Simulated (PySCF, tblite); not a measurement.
# C6H7NS: a rotation path, then NMR shifts on frames

How do NMR shifts of C6H7NS (`SCc1ccncc1`) change as the atoms move?

Computed with tblite 0.8.0 and PySCF 2.14.0, with density-fitted response routines of our own, on a single molecule in the gas phase. Atoms count from 0, in the outputs and in this text.

## (1) The starting structure

15 atoms, charge 0, multiplicity 1; geometry from: GFN2-xTB.

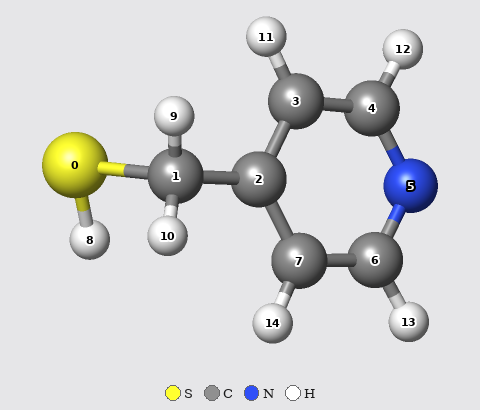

As it starts; sulfur yellow, carbon grey, nitrogen blue, hydrogen white, atoms numbered; sticks join atoms by distance.

## (2) The rotation path with GFN2-xTB

What the job is given:

```
{"job": {"kind": "neb", "xc": "GFN2-xTB", "basis": "xTB", "atoms": [7, 2, 1, 0], "turn": 120}, "charge": 0, "multiplicity": 1}
S      2.761183     0.435186     0.805422
C      1.697822     0.303882    -0.690916
C      0.270487     0.112793    -0.302849
C     -0.511886     1.190516     0.098852
C     -1.821279     0.954527     0.483039
N     -2.373933    -0.246439     0.489215
C     -1.631102    -1.271164     0.110974
C     -0.309631    -1.151175    -0.289667
H      2.417061    -0.743253     1.322298
H      1.849809     1.247358    -1.213835
H      2.073840    -0.520290    -1.296719
H     -0.101061     2.188392     0.115958
H     -2.461763     1.765878     0.802326
H     -2.119761    -2.236416     0.132411
H      0.255798    -2.021806    -0.588422
```

Level: GFN2-xTB climbing-image nudged elastic band, gas phase.

On the command line:

```sh
OMP_NUM_THREADS=1 python probes_run.py task.json out
```

The driver reads the jobs from task.json and runs them one after another.

The program printed:

```text
image   E - E0 / eV
  0      -0.0000
  1       0.0127
  2       0.0492
  3       0.0754
  4       0.0707
  5       0.0512
  6       0.0279
  7       0.0087
  8      -0.0000
```

The final band, with the dihedral C7–C2–C1–S0:

```tsv
image	dihedral (°)	energy (eV)	energy (kcal/mol)
0	-98	0.000	0.0
1	-77	0.013	0.3
2	-57	0.049	1.1
3	-36	0.075	1.7
4	-13	0.071	1.6
5	11	0.051	1.2
6	34	0.028	0.6
7	55	0.009	0.2
8	77	0.000	0.0
```

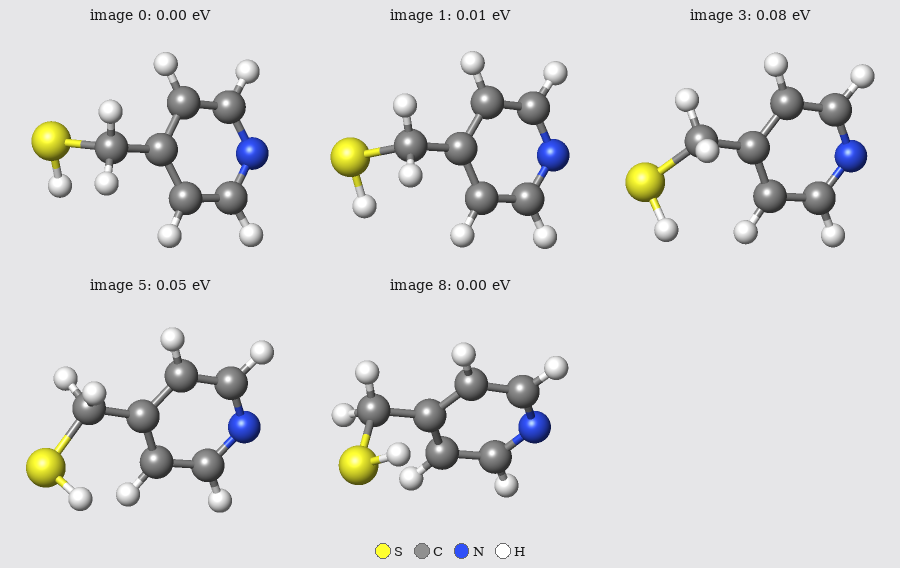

Images along the band.

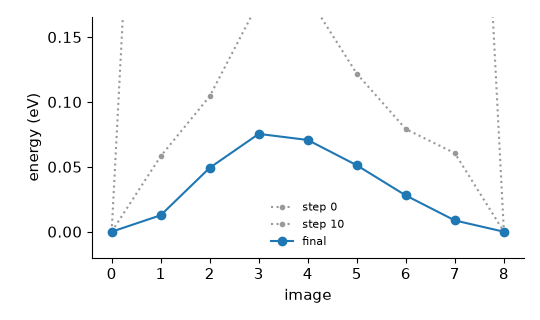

Energy along the band, early and final.

## (3) NMR shieldings: image 0, PBE0/pcSseg-1

What the job is given:

```
{"job": {"kind": "nmr", "xc": "PBE0", "basis": "pcSseg-1", "pop": false}, "charge": 0, "multiplicity": 1}
S      2.761200     0.435200     0.805400
C      1.697800     0.303900    -0.690900
C      0.270500     0.112800    -0.302800
C     -0.511900     1.190500     0.098900
C     -1.821300     0.954500     0.483000
N     -2.373900    -0.246400     0.489200
C     -1.631100    -1.271200     0.111000
C     -0.309600    -1.151200    -0.289700
H      2.417100    -0.743300     1.322300
H      1.849800     1.247400    -1.213800
H      2.073800    -0.520300    -1.296700
H     -0.101100     2.188400     0.116000
H     -2.461800     1.765900     0.802300
H     -2.119800    -2.236400     0.132400
H      0.255800    -2.021800    -0.588400
```

Level: GIAO PBE0/pcSseg-1 NMR shielding, non-relativistic, gas phase.

The program printed:

```text
coarse grid: 13544 points
cycle   1  E = -685.1733794410  dE =  1.341e+00  |g| = 3.302e-01  |ddm| = 3.770e+00
cycle   2  E = -685.1730231313  dE =  3.563e-04  |g| = 3.697e-01  |ddm| = 9.381e-01
cycle   3  E = -685.2033039870  dE = -3.028e-02  |g| = 9.498e-02  |ddm| = 4.774e-01
cycle   4  E = -685.2049523974  dE = -1.648e-03  |g| = 4.084e-02  |ddm| = 1.132e-01
cycle   5  E = -685.2053528139  dE = -4.004e-04  |g| = 1.097e-02  |ddm| = 5.494e-02
cycle   6  E = -685.2053828435  dE = -3.003e-05  |g| = 3.299e-03  |ddm| = 1.335e-02
cycle   7  E = -685.2053852240  dE = -2.380e-06  |g| = 7.686e-04  |ddm| = 3.090e-03
final grid: 127592 points
cycle   8  E = -685.2531945253  dE = -3.424e-05  |g| = 7.821e-03  |ddm| = 3.751e-02
cycle   9  E = -685.2531893936  dE =  5.132e-06  |g| = 9.039e-03  |ddm| = 1.899e-02
cycle  10  E = -685.2532103343  dE = -2.094e-05  |g| = 1.048e-03  |ddm| = 1.066e-02
cycle  11  E = -685.2532105947  dE = -2.604e-07  |g| = 2.818e-04  |ddm| = 1.226e-03
cycle  12  E = -685.2532106126  dE = -1.785e-08  |g| = 9.000e-05  |ddm| = 3.462e-04
cycle  13  E = -685.2532106144  dE = -1.873e-09  |g| = 3.608e-05  |ddm| = 1.231e-04
cycle  14  E = -685.2532106148  dE = -3.290e-10  |g| = 8.809e-06  |ddm| = 3.969e-05
converged SCF energy = -685.2532106148

GIAO shielding tensors (ppm)
atom      isotropic    diamagn.    paramagn.     s11        s22        s33       span
  0 S      503.104    1054.693    -551.589    333.681    469.400    706.231    372.550
  1 C      150.526     245.797     -95.271    138.448    143.066    170.063     31.614
  2 C       29.538     261.921    -232.383    -68.801    -20.485    177.901    246.702
  3 C       57.553     254.662    -197.109    -49.303     53.168    168.795    218.098
  4 C       30.319     250.672    -220.354    -79.471     24.688    145.739    225.210
  5 N      -89.207     331.521    -420.728   -410.694   -168.591    311.665    722.359
  6 C       30.535     250.658    -220.123    -78.530     24.735    145.401    223.931
  7 C       61.553     255.466    -193.913    -44.184     63.195    165.647    209.831
  8 H       30.030      30.132      -0.102     22.994     29.896     37.200     14.206
  9 H       28.395      29.701      -1.306     24.162     26.727     34.298     10.136
 10 H       27.739      30.074      -2.335     22.689     26.833     33.694     11.005
 11 H       24.284      33.010      -8.726     21.341     21.780     29.731      8.390
 12 H       22.744      29.149      -6.405     18.828     22.251     27.152      8.323
 13 H       22.816      29.320      -6.504     18.845     22.411     27.191      8.347
 14 H       24.630      33.713      -9.083     21.790     22.463     29.637      7.847
```

Wall time 23 s (1 thread of Arm Neoverse V1, shared host); peak memory 0.81 GiB.

The references, computed at this level on geometries of the same kind, shield at (ppm): ¹H TMS 31.72, ¹³C TMS 186.9, ¹⁵N NH3 267.7, ³³S CS2 504. Their shielding less the atom's gives the shift. The references are single molecules in the gas phase, so shifts against H2O, NH3, PH3, H3PO4 or CFCl3 are not on the usual liquid scales and can be off by tens of ppm. Each atom is listed at this fixed geometry, with no averaging over motion; a spectrum would average atoms that exchange fast.

```tsv
atoms	environment	σ (ppm)	δ (ppm)
C2	substituted aromatic carbon	29.5	157.4
C4	aromatic CH next to a ring nitrogen	30.3	156.6
C6	aromatic CH next to a ring nitrogen	30.5	156.4
C3	aromatic CH	57.6	129.4
C7	aromatic CH	61.6	125.4
C1	sp3 CH2 bonded to S, on an aromatic ring	150.5	36.4
H12	hydrogen on an aromatic CH next to a ring nitrogen	22.74	8.97
H13	hydrogen on an aromatic CH next to a ring nitrogen	22.82	8.90
H11	hydrogen on an aromatic CH	24.28	7.43
H14	hydrogen on an aromatic CH	24.63	7.09
H10	hydrogen on an sp3 CH2 bonded to S, on an aromatic ring	27.74	3.98
H9	hydrogen on an sp3 CH2 bonded to S, on an aromatic ring	28.40	3.32
H8	hydrogen on a thiol sulfur	30.03	1.69
S0	thiol sulfur	503	1
N5	pyridine-type ring nitrogen	-89.2	356.9
```

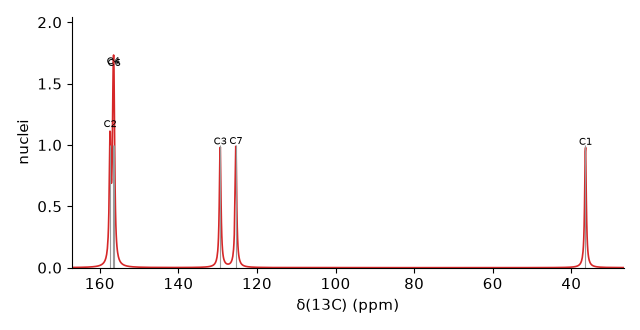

¹³C lines at the computed shifts, without couplings. Lines are broadened to a width of 0.48 ppm (Lorentzian).

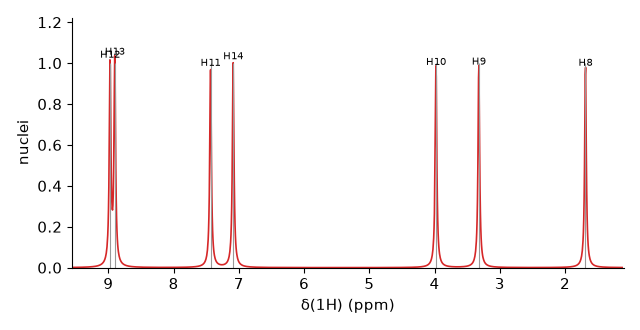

¹H lines at the computed shifts, without couplings. Lines are broadened to a width of 0.03 ppm (Lorentzian).

Ring of atoms C2, C3, C4, N5, C6, C7: NICS(0) -7.5, NICS(1) -11.1, NICS(1)zz -27.8 ppm (means of both faces).

## (4) Nuclear shieldings: image 1, PBE0/pcSseg-1

What the job is given:

```
{"job": {"kind": "nmr", "xc": "PBE0", "basis": "pcSseg-1", "pop": false}, "charge": 0, "multiplicity": 1}
S      2.811800     0.078300     0.800800
C      1.699600     0.389300    -0.631400
C      0.270800     0.173800    -0.258600
C     -0.578000     1.240800     0.011200
C     -1.891300     0.973300     0.364500
N     -2.384300    -0.247800     0.470600
C     -1.576200    -1.264200     0.223100
C     -0.250200    -1.112000    -0.144900
H      2.442300    -1.187500     0.988400
H      1.891100     1.425200    -0.907000
H      2.013800    -0.271800    -1.439500
H     -0.221000     2.257300    -0.054700
H     -2.584700     1.777400     0.573800
H     -2.015800    -2.247900     0.323600
H      0.367600    -1.976300    -0.341900
```

Method: GIAO PBE0/pcSseg-1 NMR shielding, non-relativistic, gas phase.

The program printed:

```text
coarse grid: 13544 points
cycle   1  E = -685.1717510776  dE =  1.343e+00  |g| = 3.317e-01  |ddm| = 3.782e+00
cycle   2  E = -685.1714724184  dE =  2.787e-04  |g| = 3.706e-01  |ddm| = 9.679e-01
cycle   3  E = -685.2019933572  dE = -3.052e-02  |g| = 9.521e-02  |ddm| = 4.929e-01
cycle   4  E = -685.2036407953  dE = -1.647e-03  |g| = 4.109e-02  |ddm| = 1.137e-01
cycle   5  E = -685.2040464631  dE = -4.057e-04  |g| = 1.090e-02  |ddm| = 5.581e-02
cycle   6  E = -685.2040761263  dE = -2.966e-05  |g| = 3.342e-03  |ddm| = 1.375e-02
cycle   7  E = -685.2040785887  dE = -2.462e-06  |g| = 6.994e-04  |ddm| = 3.122e-03
final grid: 127592 points
cycle   8  E = -685.2521262405  dE = -3.284e-05  |g| = 7.934e-03  |ddm| = 3.937e-02
cycle   9  E = -685.2521217093  dE =  4.531e-06  |g| = 9.038e-03  |ddm| = 1.946e-02
cycle  10  E = -685.2521425592  dE = -2.085e-05  |g| = 9.606e-04  |ddm| = 1.087e-02
cycle  11  E = -685.2521427682  dE = -2.090e-07  |g| = 2.750e-04  |ddm| = 1.110e-03
cycle  12  E = -685.2521427842  dE = -1.601e-08  |g| = 7.568e-05  |ddm| = 3.153e-04
cycle  13  E = -685.2521427854  dE = -1.208e-09  |g| = 3.857e-05  |ddm| = 1.197e-04
cycle  14  E = -685.2521427858  dE = -3.881e-10  |g| = 8.131e-06  |ddm| = 4.203e-05
converged SCF energy = -685.2521427858

GIAO shielding tensors (ppm)
atom      isotropic    diamagn.    paramagn.     s11        s22        s33       span
  0 S      521.532    1054.655    -533.123    322.761    489.730    752.105    429.344
  1 C      151.083     245.724     -94.642    137.485    144.272    171.491     34.007
  2 C       29.432     261.811    -232.379    -69.572    -20.203    178.072    247.644
  3 C       59.356     254.708    -195.351    -45.774     59.637    164.206    209.981
  4 C       30.190     250.569    -220.379    -78.677     23.804    145.444    224.122
  5 N      -89.125     331.525    -420.650   -410.428   -168.212    311.265    721.693
  6 C       30.550     250.593    -220.043    -79.542     25.419    145.774    225.317
  7 C       60.235     256.220    -195.985    -47.403     58.134    169.975    217.378
  8 H       29.913      30.402      -0.488     22.226     29.719     37.795     15.570
  9 H       28.715      30.121      -1.407     23.684     27.605     34.855     11.171
 10 H       27.419      29.651      -2.232     22.906     26.336     33.014     10.108
 11 H       24.462      33.081      -8.619     21.468     22.425     29.494      8.025
 12 H       22.791      29.008      -6.217     18.853     22.427     27.093      8.240
 13 H       22.754      29.417      -6.663     18.768     22.242     27.251      8.483
 14 H       24.548      34.025      -9.477     21.597     21.940     30.108      8.511
```

Wall time 22 s (1 thread of Arm Neoverse V1, shared host); peak memory 0.81 GiB.

Key values: δ C2 157.5, C4 156.7, C6 156.4, C3 127.6, H13 8.96, H12 8.93 ppm.

(Continued in part 2 of 2.)
